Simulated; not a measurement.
## Phonons of CdOs in the Bh ordering

Question: is the lattice of CdOs in the Bh ordering stable, and if so, what are its coupling constant and resistivity?

Method: DFT PBE, scalar-relativistic, plane waves, PAW.

The structure was built from a prototype and need not be the compound's stable phase.

### Step 1. Set-up

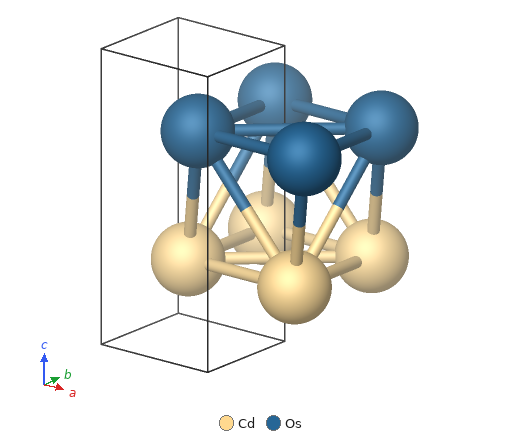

Start, viewed from a free direction; cadmium orange, osmium blue. 2×2×1 cells are drawn.

### Step 2. Rough relaxation

The start is far from rest, so a relaxation with loose thresholds does the first part.

input.yaml

```yaml
crystal:
  lattice:
    - [2.93284, 0.0, 0.0]
    - [-1.46642, 2.53992, 0.0]
    - [0.0, 0.0, 4.78934]
  atoms:
    - { symbol: Cd, position: [0.33333333, 0.66666667, 0.25] }
    - { symbol: Os, position: [0.66666667, 0.33333333, 0.75] }
kpoints:
  mp_grid: { grid: [9, 9, 4] }
hamiltonian:
  xc: pbe
scf:
  occupations: { method: gaussian, width: 0.1 }
output:
  forces: true
  stress: true
  eigenvalues: true
relax:
  adjacent_minimum: "off"
  f_tol: 0.05
  max_steps: 80
  cell: { stress_tol: 0.5 }
```

On the command line:

```console
$ dft run input.yaml --threads 4 --pin off --max-ram 8192MiB --backend cpu --events-out ev --progress --plain --runs-dir out
```

Numbers of over 12 decimals in the logs are rounded to 6 here.

Output:

```text
The last accepted step is kept in <dir> (removed where the run ends without a failure and the disk answers)
Engine: dft, x86_64-unknown-linux-gnu
Pseudopotentials: kind: paw
Pseudopotential: Cd, paw, valence charge 20, recommended cutoff 420 eV (normal), Cd.paw
Pseudopotential: Os, paw, valence charge 16, recommended cutoff 420 eV (normal), Os.paw
Functional definition: PBE
  parameter kappa = 0.804
  parameter beta = 0.066725
  exchange = pbe_x(kappa = kappa, mu = beta*pi^2/3)
  correlation = pbe_c(beta = beta)
Crystal: 2 atoms, lattice volume = 35.677 Å³
Basis set: ecut = 420 eV, 701 PW (Γ), exchange–correlation on 40×40×72 points (8 copies of the dense FFT grid, shifted against one another)
Bands: 22, of which v1, the nominal top of the filled ones, is band 18 counted from 1 (17 counted from 0)
Symmetry: 12 space group operations
Space group: P-6m2 (ITA 187), of the structure as read, at distance tolerance 3.3e-5 Å
k-points: 36 of 324 (time reversal used)
Non-local potential: Cd, projectors of the file, l = 0: 3, l = 1: 2, l = 2: 2, l = 3: 1
Non-local potential: Os, projectors of the file, l = 0: 3, l = 1: 2, l = 2: 2, l = 3: 1
PAW form: soft (Blöchl's): semilocal exchange-correlation on the pseudo side does not see the compensation charge
PAW one-centre angular grid: Cd, 590 points (default); XC on 64 Gauss nodes
PAW one-centre angular grid: Os, 590 points (default); XC on 64 Gauss nodes
Initial density: superposition of atomic densities (neutral atoms: chi_scale 0, normalization atom), corrected by the library's trained network
Initial wavefunctions: pseudopotential atomic-orbital guess
Functional: x = pbe(κ = 0.804, μ = 0.219515), c = pbe(β = 0.066725)
SCF iter   1: F=—  HF=-19637.575515 eV  |F-HF|=—  |Δ(HF+E_count)|=         —  Δρ=4.22e-3  dr2=2.35e-3  ethr=1.77e-3  ⟨swp⟩=5.1  Hψ=3005  notcnv=0
preconditioner: auto → Kerker (q_TF=auto, 2.732 Å⁻¹)  [metal: Δε(μ)=0.101 eV  Ē_g=9.941 eV  σ=0.100 eV  W_gap=0.44  n_scr=10 (ndim 8)  ℏωp=27.8 eV  f_vac=0.000  D(μ)=1.99/eV (n_scr^D=22)]
SCF iter   2: F=—  HF=-19637.576606 eV  |F-HF|=—  |Δ(HF+E_count)|=   1.09e-3  Δρ=2.44e-3  dr2=8.21e-4  ethr=6.53e-6  ⟨swp⟩=2.0  Hψ=1237  notcnv=0
SCF iter   3: F=—  HF=-19637.576920 eV  |F-HF|=—  |Δ(HF+E_count)|=   3.15e-4  Δρ=2.79e-4  dr2=3.47e-5  ethr=2.28e-6  ⟨swp⟩=2.0  Hψ=874  notcnv=0
SCF iter   4: F=—  HF=-19637.576925 eV  |F-HF|=—  |Δ(HF+E_count)|=   4.66e-6  Δρ=1.06e-4  dr2=4.77e-6  ethr=9.64e-8  ⟨swp⟩=1.5  Hψ=827  notcnv=0
SCF iter   5: F=—  HF=-19637.576925 eV  |F-HF|=—  |Δ(HF+E_count)|=   3.98e-7  Δρ=2.48e-5  dr2=3.00e-7  ethr=1.33e-8  ⟨swp⟩=2.1  Hψ=1088  notcnv=0
SCF iter   6: F=-19637.576925 eV  HF=-19637.576925 eV  |F-HF|=9.91e-9  |Δ(HF+E_count)|=   3.25e-8  Δρ=9.70e-6  dr2=2.01e-8  ethr=2.78e-10  ⟨swp⟩=4.9  Hψ=2993  notcnv=0
SCF 1 converged in 6 iterations: F = -19637.576925 eV  dr2 = 2.01e-8
  greatest PAW one-centre occupation: 1.000 electrons in one spin orbital (limit 2), on the Cd atom at site 0 (counted from 0), in its partial waves of l = 0
relax step   1: F+E_penalty+E_count = -19637.57692459 eV  Δ(F+E_penalty+E_count) = +0.000e0 eV  max|allowed force component| = 4.163e-17 eV/Å  Δτ_max = 0.0000 Å  P = -11.114 GPa  Ω = 35.677 Å³  (6 SCF iters, dr2 threshold 1.00e-7 eV, accepted)
Crystal: 2 atoms, lattice volume = 31.703 Å³
Basis set: ecut = 420 eV, 627 PW (Γ), exchange–correlation on 40×40×72 points (8 copies of the dense FFT grid, shifted against one another)
Initial density: handed on by an earlier stage of this run
Initial wavefunctions: those handed on with the density
iter 1 solved again at ethr=3.26e-5 eV; its pass at ethr=3.10e-3 eV (dr2=1.17e-2 eV) is discarded
SCF iter   1: F=—  HF=-19637.648522 eV  |F-HF|=—  |Δ(HF+E_count)|=         —  Δρ=6.37e-3  dr2=1.21e-2  ethr=3.26e-5  ⟨swp⟩=1.9  Hψ=4110  notcnv=0
preconditioner: auto → none  [insulator: Δε(μ)=0.104 eV  Ē_g=10.846 eV  σ=0.100 eV  W_gap=0.50  n_scr=10 (ndim 8)  ℏωp=29.5 eV  f_vac=0.000  D(μ)=1.45/eV (n_scr^D=10)  ε∞_Penn≈8.4]
SCF iter   2: F=—  HF=-19637.644547 eV  |F-HF|=—  |Δ(HF+E_count)|=   3.98e-3  Δρ=2.12e-3  dr2=7.95e-4  ethr=3.26e-5  ⟨swp⟩=2.0  Hψ=1140  notcnv=0
SCF iter   3: F=—  HF=-19637.644344 eV  |F-HF|=—  |Δ(HF+E_count)|=   2.02e-4  Δρ=7.52e-4  dr2=8.91e-5  ethr=2.21e-6  ⟨swp⟩=2.5  Hψ=1366  notcnv=0
SCF iter   4: F=—  HF=-19637.644338 eV  |F-HF|=—  |Δ(HF+E_count)|=   6.79e-6  Δρ=1.44e-4  dr2=3.33e-6  ethr=2.47e-7  ⟨swp⟩=2.0  Hψ=962  notcnv=0
iter 5 did not close the SCF: its close was put off for the readings that it lacked (scf_convergence_deferred on its scf_iter line)
SCF iter   5: F=-19637.644338 eV  HF=-19637.644338 eV  |F-HF|=2.18e-8  |Δ(HF+E_count)|=   6.48e-9  Δρ=2.72e-5  dr2=5.94e-8  ethr=9.26e-9  ⟨swp⟩=2.1  Hψ=1232  notcnv=0
SCF iter   6: F=-19637.644338 eV  HF=-19637.644338 eV  |F-HF|=7.46e-10  |Δ(HF+E_count)|=   3.26e-8  Δρ=4.79e-6  dr2=1.73e-9  ethr=1.65e-10  ⟨swp⟩=1.8  Hψ=2467  notcnv=0
SCF 2 converged in 6 iterations: F = -19637.644338 eV  dr2 = 1.73e-9
relax step   2: F+E_penalty+E_count = -19637.64433773 eV  Δ(F+E_penalty+E_count) = -6.741e-2 eV  max|allowed force component| = 1.295e-16 eV/Å  Δτ_max = 0.0000 Å  P = +10.471 GPa  Ω = 31.703 Å³  energy of the carried Pulay correction = +1.754e-3 eV  (6 SCF iters, dr2 threshold 2.00e-7 eV, accepted)
Crystal: 2 atoms, lattice volume = 33.475 Å³
Basis set: ecut = 420 eV, 651 PW (Γ), exchange–correlation on 40×40×72 points (8 copies of the dense FFT grid, shifted against one another)
iter 1 solved again at ethr=9.25e-6 eV; its pass at ethr=3.10e-3 eV (dr2=3.33e-3 eV) is discarded
SCF iter   1: F=—  HF=-19637.692408 eV  |F-HF|=—  |Δ(HF+E_count)|=         —  Δρ=2.76e-3  dr2=3.45e-3  ethr=9.25e-6  ⟨swp⟩=1.0  Hψ=4061  notcnv=0
preconditioner: auto → Kerker (q_TF=auto, 2.762 Å⁻¹)  [metal: Δε(μ)=0.082 eV  Ē_g=10.468 eV  σ=0.100 eV  W_gap=0.39  n_scr=10 (ndim 8)  ℏωp=28.7 eV  f_vac=0.000  D(μ)=1.73/eV (n_scr^D=22)]
SCF iter   2: F=—  HF=-19637.691739 eV  |F-HF|=—  |Δ(HF+E_count)|=   6.68e-4  Δρ=1.41e-3  dr2=1.17e-3  ethr=9.25e-6  ⟨swp⟩=1.4  Hψ=836  notcnv=0
SCF iter   3: F=—  HF=-19637.691421 eV  |F-HF|=—  |Δ(HF+E_count)|=   3.18e-4  Δρ=4.06e-4  dr2=1.48e-4  ethr=3.26e-6  ⟨swp⟩=2.0  Hψ=1101  notcnv=0
SCF iter   4: F=—  HF=-19637.691388 eV  |F-HF|=—  |Δ(HF+E_count)|=   3.31e-5  Δρ=1.21e-4  dr2=5.57e-6  ethr=4.11e-7  ⟨swp⟩=2.2  Hψ=1021  notcnv=0
SCF iter   5: F=—  HF=-19637.691386 eV  |F-HF|=—  |Δ(HF+E_count)|=   1.74e-6  Δρ=3.08e-5  dr2=6.11e-7  ethr=1.55e-8  ⟨swp⟩=2.0  Hψ=1151  notcnv=0
SCF iter   6: F=-19637.691386 eV  HF=-19637.691386 eV  |F-HF|=1.69e-8  |Δ(HF+E_count)|=   8.38e-8  Δρ=1.14e-5  dr2=3.88e-8  ethr=5.56e-10  ⟨swp⟩=5.0  Hψ=2875  notcnv=0
SCF 3 converged in 6 iterations: F = -19637.691386 eV  dr2 = 3.88e-8
relax step   3: F+E_penalty+E_count = -19637.69138636 eV  Δ(F+E_penalty+E_count) = -4.705e-2 eV  max|allowed force component| = 1.342e-16 eV/Å  Δτ_max = 0.0000 Å  P = -1.118 GPa  Ω = 33.475 Å³  energy of the carried Pulay correction = +9.546e-4 eV  (6 SCF iters, dr2 threshold 2.00e-7 eV, accepted)
[...]
relax step   4: F+E_penalty+E_count = -19637.69359122 eV  Δ(F+E_penalty+E_count) = -2.205e-3 eV  max|allowed force component| = 9.252e-18 eV/Å  Δτ_max = 0.0000 Å  P = -0.087 GPa  Ω = 33.305 Å³  energy of the carried Pulay correction = +1.033e-3 eV  (4 SCF iters, dr2 threshold 2.00e-7 eV, accepted)
Initial wavefunctions: pseudopotential atomic-orbital guess (no wavefunctions were taken with the density)
iter 1 solved again at ethr=8.92e-9 eV; its pass at ethr=3.10e-3 eV (dr2=3.21e-6 eV) is discarded
SCF iter   1: F=—  HF=-19637.692395 eV  |F-HF|=—  |Δ(HF+E_count)|=         —  Δρ=2.27e-4  dr2=2.73e-6  ethr=8.92e-9  ⟨swp⟩=3.0  Hψ=5156  notcnv=0
preconditioner: auto → Kerker (q_TF=auto, 2.764 Å⁻¹)  [metal: Δε(μ)=0.089 eV  Ē_g=10.495 eV  σ=0.100 eV  W_gap=0.41  n_scr=10 (ndim 8)  ℏωp=28.8 eV  f_vac=0.000  D(μ)=1.71/eV (n_scr^D=22)]
SCF iter   2: F=—  HF=-19637.692398 eV  |F-HF|=—  |Δ(HF+E_count)|=   2.82e-6  Δρ=1.15e-4  dr2=7.86e-7  ethr=7.59e-9  ⟨swp⟩=2.0  Hψ=1163  notcnv=0
SCF iter   3: F=—  HF=-19637.692398 eV  |F-HF|=—  |Δ(HF+E_count)|=   3.57e-7  Δρ=2.42e-5  dr2=5.36e-8  ethr=2.18e-9  ⟨swp⟩=2.4  Hψ=1312  notcnv=0
SCF iter   4: F=—  HF=-19637.692398 eV  |F-HF|=—  |Δ(HF+E_count)|=   1.14e-8  Δρ=2.63e-6  dr2=3.13e-9  ethr=1.49e-10  ⟨swp⟩=2.1  Hψ=1098  notcnv=0
SCF iter   5: F=-19637.692398 eV  HF=-19637.692398 eV  |F-HF|=1.53e-10  |Δ(HF+E_count)|=  2.66e-10  Δρ=5.83e-7  dr2=2.12e-10  ethr=5.56e-12  ⟨swp⟩=4.0  Hψ=2407  notcnv=0
SCF 5 converged in 5 iterations: F = -19637.692398 eV  dr2 = 2.12e-10
relax step   5: F+E_penalty+E_count = -19637.69239826 eV  Δ(F+E_penalty+E_count) = +1.193e-3 eV  max|allowed force component| = 9.252e-18 eV/Å  Δτ_max = 0.0000 Å  P = -0.071 GPa  Ω = 33.305 Å³  stress off target by 3.48e-1 GPa  SCF on the basis re-selected at this cell (its energy is not comparable with the rows above)  (5 SCF iters)
basis re-selected at this cell: Δ(F+E_penalty+E_count) = +1.193e-3 eV, ΔP = +0.016 GPa vs the last step (what re-selecting the basis moved, of the pressure what is left beyond the Pulay correction that the steps carried, after the strain that the cell walked since its last selection, with what the two solves' SCF thresholds leave and, on support functions, any second-order correction that the steps lacked; it is no m [...]
SCF converged after 5 iterations
Free energy (F): -19637.692398 eV
Harris-Foulkes:  -19637.692398 eV  (|F-HF|=1.53e-10)
Internal energy: -19637.683853 eV  (E = F + TS)
E sigma→0 (E₀):  -19637.688126 eV
Entropy (-TS):   -0.008545 eV (-4.273 meV/atom)
Fermi energy:    20.104046 eV
--- Per-component energies (eV) ---
  E_band       = -425.279400
  E_kinetic    = 1067.104253
  E_local      = -3528.497567  (includes V_loc(G=0)·N_el)
  E_nonlocal   = 29.414622
  E_hartree    = 1629.400970
  E_xc         = -443.771259
  E_vxc        = -506.175388  (∫ρ·V_xc dr)
  E_paw        = -13092.826149  (= ΣΔE_a)
  E_vpaw       = -745.927579  (= ΣTr[D̂ρ^β])
  E_aug_tail   = -0.000043  (compensation charges beyond the density's cutoff)
  E_ewald      = -5298.508680
  E_smearing   = -0.008545  (= −TS)
  E_closure    = 0.000000  (closes the sum)
  Σ components = -19637.692398   (vs F -19637.692398, Δ=0.00e0)
--- Forces (eV/Å), atoms counted from 1 ---
  atom   1  Cd     0.00000000     0.00000000     0.00000000
  atom   2  Os     0.00000000     0.00000000     0.00000000
  max |Σ_I F_I| component: 1.85e-17 eV/Å
--- Stress (GPa, compression-positive) ---
       -0.280879      -0.000000       0.000000
       -0.000000      -0.280879       0.000000
        0.000000       0.000000       0.347576
  P = ⅓ Tr σ = -0.0714 GPa (-0.714 kbar)
--- Band table (eV; the first three rows and the last of 36) ---
  k-point 0: bands = [... 14 lower, 15.3299, 18.4155, 18.5180, 18.5180, 20.8414, 20.8414, 23.6056, 34.1941]
  k-point 1: bands = [... 14 lower, 14.5660, 17.3615, 18.5558, 18.5558, 20.8322, 20.8322, 26.0250, 33.3753]
  k-point 2: bands = [... 14 lower, 12.7665, 16.8861, 18.5960, 18.5960, 20.8200, 20.8200, 29.1759, 31.7855]
  k-point 35: bands = [... 14 lower, 17.3239, 17.5663, 18.0655, 19.7564, 22.1163, 24.7529, 25.7717, 25.8829]
--- Relaxed structure (4 steps of the walk, 4 accepted, 1 SCFs on fresh bases) ---
  F+E_penalty+E_count = -19637.69239826 eV   max|allowed force component| = 9.252e-18 eV/Å   (the final SCF, on the basis selected at the relaxed cell)
  cell:  # Å, volume = 33.3048 Å³
    - [2.830150, 0, 0.0]
    - [-1.415075, 2.450982, 0.0]
    - [0.0, 0.0, 4.801283]
  atoms:
    - { symbol: Cd, position: [0.333333, 0.666667, 0.250000] }
    - { symbol: Os, position: [0.666667, 0.333333, 0.75] }
```

Run time: 3.5 s. Hardware: 4 threads of Intel Xeon Platinum 8488C (Sapphire Rapids), shared host; peak memory 0.43 GiB.

Relaxation path:

| step | energy less that of the first step (eV) | largest force component (eV/Å) | pressure (GPa) | volume (Å³) |
| --- | --- | --- | --- | --- |
| 1 | 0.0000 | 0.0000 | -11.11 | 35.68 |
| 2 | -0.0674 | 0.0000 | 10.47 | 31.70 |
| 3 | -0.1145 | 0.0000 | -1.12 | 33.47 |
| 4 | -0.1167 | 0.0000 | -0.09 | 33.30 |
| 5* | -0.1155 | 0.0000 | -0.07 | 33.30 |

Relaxation steps marked * repeat the geometry before them on a plane-wave basis chosen anew for their cell, so energy and pressure can jump there.

The run keeps the 12 symmetry operations that it works with, so distortions that break them were not tested.

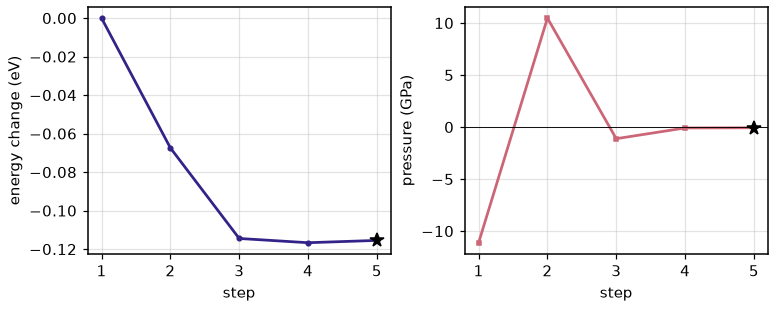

Energy and pressure along the relaxation. Stars mark steps on a basis chosen anew.

```
conventional cell, symmetrised  before  after  change
                         a (Å)   2.933  2.830  -3.5 %
                         b (Å)   2.933  2.830  -3.5 %
                         c (Å)   4.789  4.801  +0.2 %
              volume (Å³/atom)   17.84  16.65  -6.6 %
```

Final coordinates:

```cif
data_structure
_symmetry_space_group_name_H-M 'P 1'
_symmetry_Int_Tables_number 1
_cell_length_a 2.8302
_cell_length_b 2.8302
_cell_length_c 4.8013
_cell_angle_alpha 90.000
_cell_angle_beta 90.000
_cell_angle_gamma 120.000
_cell_volume 33.30
loop_
_atom_site_label
_atom_site_type_symbol
_atom_site_fract_x
_atom_site_fract_y
_atom_site_fract_z
_atom_site_occupancy
Cd1 Cd 0.33333 0.66667 0.25000 1
Os2 Os 0.66667 0.33333 0.75000 1
```

This step gave:

| Property | Result |
| --- | --- |
| pressure | -0.07139 GPa |
| volume per atom | 16.65 Å³ |
| metallic on mesh | yes |
| gap on the k-mesh | 0 eV |

The largest force is now zero by symmetry and the largest stress component 0.35 GPa.

### Step 3. Relaxation

Lattice constant and positions set the bands and the force constants, so the cell is relaxed first.

input.yaml

```yaml
crystal:
  lattice:
    - [2.8301502663, 0.0, 0.0]
    - [-1.4150751331, 2.4509820271, 0.0]
    - [0.0, 0.0, 4.80128282]
  atoms:
    - { symbol: Cd, position: [0.3333333333, 0.6666666667, 0.25] }
    - { symbol: Os, position: [0.6666666667, 0.3333333333, 0.75] }
kpoints:
  mp_grid: { grid: [12, 12, 6] }
hamiltonian:
  xc: pbe
scf:
  occupations: { method: gaussian, width: 0.1 }
output:
  forces: true
  stress: true
  eigenvalues: true
  write_density: true
  write_potential: true
  elf: true
  volumetric_format: npy
relax:
  adjacent_minimum: "off"
  f_tol: 0.005
  max_steps: 80
  cell: { stress_tol: 0.05 }
```

Output:

```text
[the first part of the log is left out]
  E_hartree    = 1627.686295
  E_xc         = -443.787277
  E_vxc        = -506.194730  (∫ρ·V_xc dr)
  E_paw        = -13092.817399  (= ΣΔE_a)
  E_vpaw       = -745.909432  (= ΣTr[D̂ρ^β])
  E_aug_tail   = -0.000029  (compensation charges beyond the density's cutoff)
  E_ewald      = -5300.683148
  E_smearing   = -0.009276  (= −TS)
  E_closure    = 0.000000  (closes the sum)
  Σ components = -19637.658448   (vs F -19637.658448, Δ=0.00e0)
[...]
--- Stress (GPa, compression-positive) ---
        0.000017      -0.000000       0.000000
       -0.000000       0.000017      -0.000000
        0.000000      -0.000000       0.003319
  P = ⅓ Tr σ = 0.0011 GPa (0.011 kbar)
--- Band table (eV; the first three rows and the last of 76) ---
[...]
--- Relaxed structure (5 steps of the walk, 5 accepted, 1 SCFs on fresh bases) ---
[...]
cell:  # Å, volume = 33.2869 Å³
    - [2.841131, -2.8979465938958722e-11, 0.0]
    - [-1.420566, 2.460492, 0.0]
    - [0.0, 0.0, 4.761676]
  atoms:
    - { symbol: Cd, position: [0.333333, 0.666667, 0.25] }
    - { symbol: Os, position: [0.666667, 0.333333, 0.750000] }
```

Elapsed: 7.2 s, on 4 threads; peak memory 0.46 GiB.

The steps of the relaxation:

```csv
step,energy less that of the first step (eV),largest force component (eV/Å),pressure (GPa),volume (Å³)
1,0.0000,0.0000,0.05,33.30
2,-0.0012,0.0000,0.17,33.25
3,-0.0022,0.0000,-0.11,33.31
4,-0.0022,0.0000,0.05,33.28
5,-0.0022,0.0000,0.00,33.29
6,-0.0022,0.0000,0.00,33.29
```

The log counts 1 steps on a newly chosen plane-wave basis, not all of them marked here; energy and pressure can jump at such steps.

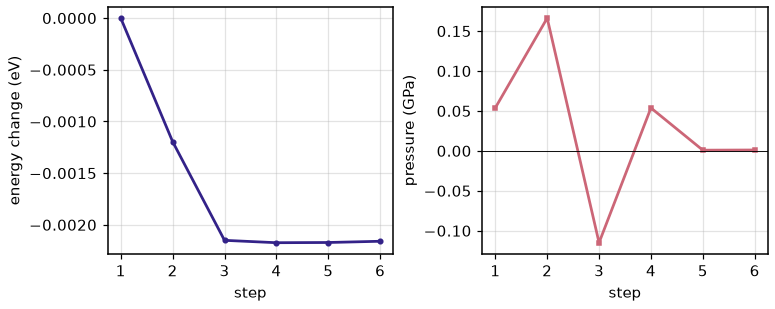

Energy and pressure along the relaxation.

| conventional cell, symmetrised | before | after | change |
| --- | --- | --- | --- |
| a (Å) | 2.830 | 2.841 | +0.4 % |
| b (Å) | 2.830 | 2.841 | +0.4 % |
| c (Å) | 4.801 | 4.762 | -0.8 % |
| volume (Å³/atom) | 16.65 | 16.64 | -0.1 % |

Final coordinates:

```xyz
2
Lattice="2.8411 0.0000 0.0000 -1.4206 2.4605 0.0000 0.0000 0.0000 4.7617" Properties=species:S:1:pos:R:3 pbc="T T T"
Cd    0.0000    1.6403    1.1904
Os    1.4206    0.8202    3.5713
```

This step gave:

```yaml
pressure: 0.001118 GPa
volume_per_atom: 16.64 Å³
```

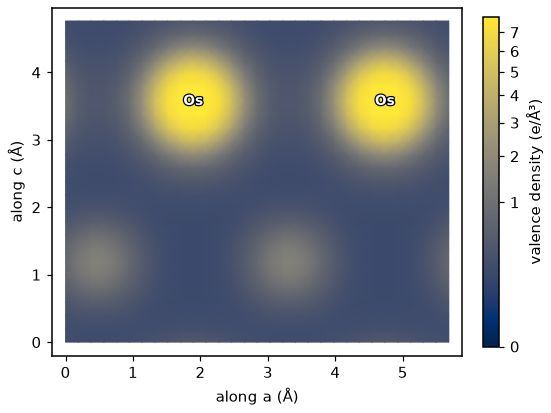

Valence density in the ac plane at fractional y = 0.333, with atoms of Os within 0.2 Å of it. It is the smooth field of the valence electrons, not physical close to the nuclei. The colour scale is stretched toward low values.

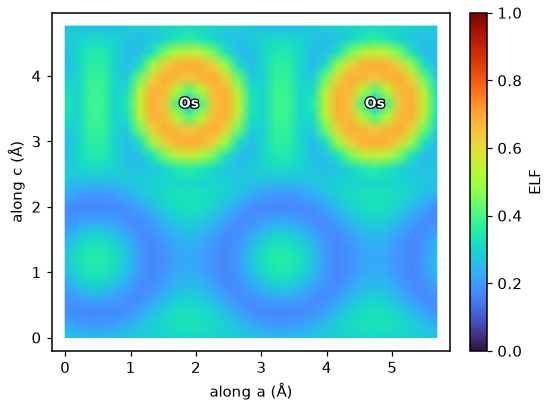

ELF in the ac plane at fractional y = 0.333, with atoms of Os within 0.2 Å of it. It is the smooth field of the valence electrons, not physical close to the nuclei.

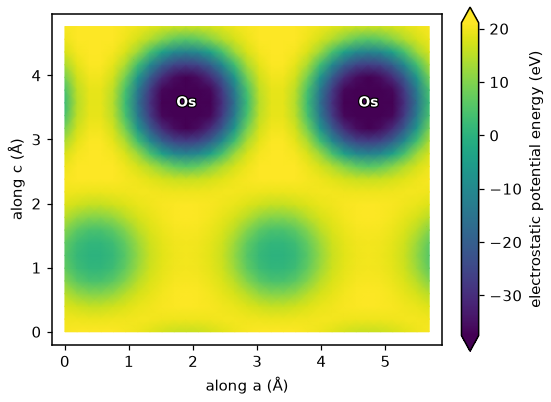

Electrostatic potential energy in the ac plane at fractional y = 0.333, with atoms of Os within 0.2 Å of it. With pseudopotentials it is smooth inside the atoms' cores, unlike the true potential.

The largest force is now zero by symmetry and the largest stress component 0.0033 GPa.

(Continued in part 2 of 2.)

[Logs are printed without paths, hosts, clocks, repeated set-up lines and the standing remarks that a program may print on its own settings, such as how far it seeks lower states.]

[Hosts, paths, dates, database ids (printed as entryN), source tags and the programs' standing remarks are cut or masked in the printed files.]
